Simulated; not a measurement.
Atomic calculation, with input and output: No²⁺

System: the No²⁺ ion in the configuration [Xe] 4f14 5d10 5f14 6s1.75 6p6 6f0.25 (6s: 1 up, 0.75 down, 6f: 0.25 up, 0 down).
Method: scalar-relativistic Kohn-Sham, LDA (Slater exchange, Perdew-Wang correlation), spin-polarised, spherical densities, finite nucleus (the in-house radial solver).

### The input
```
Z 102
configuration [Xe] 4f14 5d10 5f14 6s1.75 6p6 6f0.25 7s0 6d0 7p0 7f0
relativity scalar-relativistic
functional lda,pw
spin polarised
nucleus finite rms 5.8989 fm
c 137.035999084
```

Energies in input and log are in hartree, lengths in bohr (the nuclear radius in fm).

### Log
```
1s      1   1.0000       -5506.83953945
2s      1   1.0000       -1073.47207174
2p      1   3.0000        -855.13395978
3s      1   1.0000        -280.01001417
3p      1   3.0000        -220.78341616
3d      1   5.0000        -177.33640356
4s      1   1.0000         -75.76242975
4p      1   3.0000         -56.50108056
4d      1   5.0000         -39.95503747
4f      1   7.0000         -23.42402594
5s      1   1.0000         -18.00882418
5p      1   3.0000         -11.76968662
5d      1   5.0000          -6.04513733
5f      1   7.0000          -0.87626036
6s      1   1.0000          -3.01074717
6p      1   3.0000          -1.59793919
6f      1   0.2500          -0.18643357
7s      1   0.0000          -0.64511378
6d      1   0.0000          -0.54252388
7p      1   0.0000          -0.41408415
7f      1   0.0000          -0.10764075
1s      2   1.0000       -5506.83844347
2s      2   1.0000       -1073.47148519
2p      2   3.0000        -855.13342419
3s      2   1.0000        -280.00948182
3p      2   3.0000        -220.78289093
3d      2   5.0000        -177.33589001
4s      2   1.0000         -75.76166938
4p      2   3.0000         -56.50023894
4d      2   5.0000         -39.95413561
4f      2   7.0000         -23.42315719
5s      2   1.0000         -18.00732078
5p      2   3.0000         -11.76783119
5d      2   5.0000          -6.04233448
5f      2   7.0000          -0.87175239
6s      2   0.7500          -3.00445715
6p      2   3.0000          -1.59295648
6f      2   0.0000          -0.17864738
7s      2   0.0000          -0.64168954
6d      2   0.0000          -0.53939795
7p      2   0.0000          -0.40738057
7f      2   0.0000          -0.10502168
Etot -36522.820679688884
Ekin 45115.28966320578
Encl -94427.23145142317
Eh 13343.018898760545
Exc -553.8977902320376
err 1.0827945772777569e-08
it 15
```

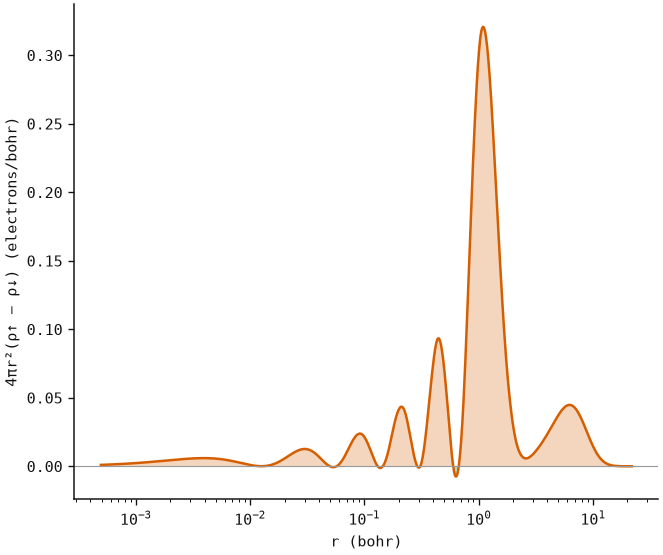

Fig. 1: The radial spin density. The curve integrates to 0.5 unpaired electrons, held by 6s (+0.25) and 6f (+0.25). Its largest value, 0.321 electrons/bohr, lies near r = 1.1 bohr. Regions of the opposite sign are negligible.

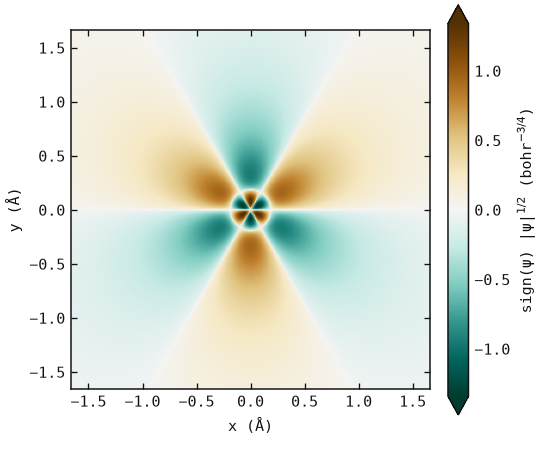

Fig. 2: One occupied orbital of up spin is shown. In the xy plane through the nucleus, the colour gives the signed square root of ψ. (1 bohr = 0.529 Å.) The radial function comes from the spherical calculation and is multiplied by a real spherical harmonic; the overall sign is chosen so that the largest lobe of P(r) is positive; at the scalar-relativistic level it is the large component. It is 5f(y(3x²−y²)) of up spin. It has three nodal planes that hold the z axis and 1 radial node, at r = 0.356 bohr. The outermost maximum of P² lies at 0.785 bohr, ⟨r⟩ = 1.04 bohr, 90 % of the charge lies within 1.67 bohr, and the eigenvalue is −23.8 eV, with 7 electrons in the shell for this spin.

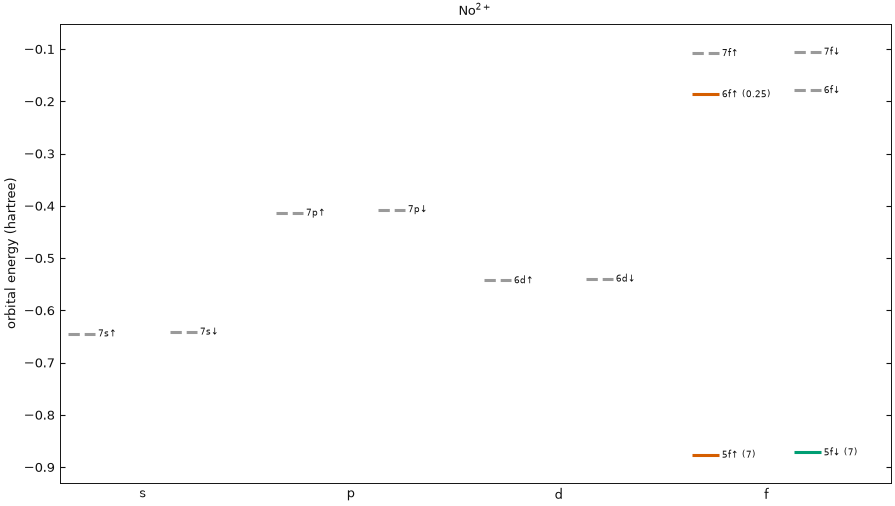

Fig. 3: The outer levels are drawn by angular momentum (occupations in brackets, up spins at the left of each column and down spins at the right, empty levels dashed). The highest occupied level is 6f up at −0.186 hartree. From the top down the occupied levels run 6f up (−0.186 hartree), 5f down (−0.872 hartree), 5f up (−0.876 hartree). The lowest empty level drawn is 7s up at −0.645 hartree, below the highest occupied one, so this filling isn't the aufbau one. The largest exchange splitting (down less up) among the shells drawn in both spins is that of 6f, 0.00779 hartree. The order isn't aufbau: the empty 7s up, 7s down and 6d up levels lie under the highest occupied one.

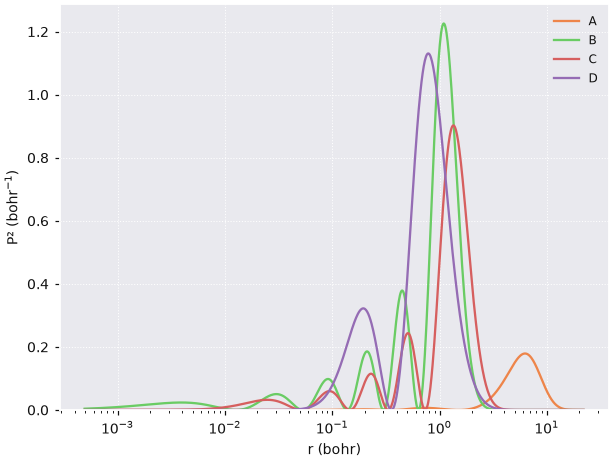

Fig. 4: The radial probability densities P² of 6s up, 6p up, 6f up and 5f up. A is 6f up; B is 6s up; C is 6p up; D is 5f up. 5f up: outer maximum at 0.785 bohr, ⟨r⟩ = 1.04 bohr, 1 node, eigenvalue −23.8 eV; 6s up: outer maximum at 1.10 bohr, ⟨r⟩ = 1.20 bohr, 5 nodes, eigenvalue −81.9 eV; 6p up: outer maximum at 1.35 bohr, ⟨r⟩ = 1.54 bohr, 4 nodes, eigenvalue −43.5 eV; 6f up: outer maximum at 6.26 bohr, ⟨r⟩ = 6.89 bohr, 2 nodes, eigenvalue −5.07 eV.

### Results in brief

```tsv
quantity	value
outcome	converged
total energy	−36522.8207 hartree
kinetic energy	45115.2897 hartree
electron–nucleus energy	−94427.2315 hartree
Hartree energy	13343.0189 hartree
exchange–correlation energy	−553.897790 hartree
radius at density 0.001 e/bohr³	3.41 bohr
SCF iterations	15
hardware	1 CPU thread, shared host
```

Run time: the run behind this needed 0.43 s (wall time) on one thread (processor not recorded).
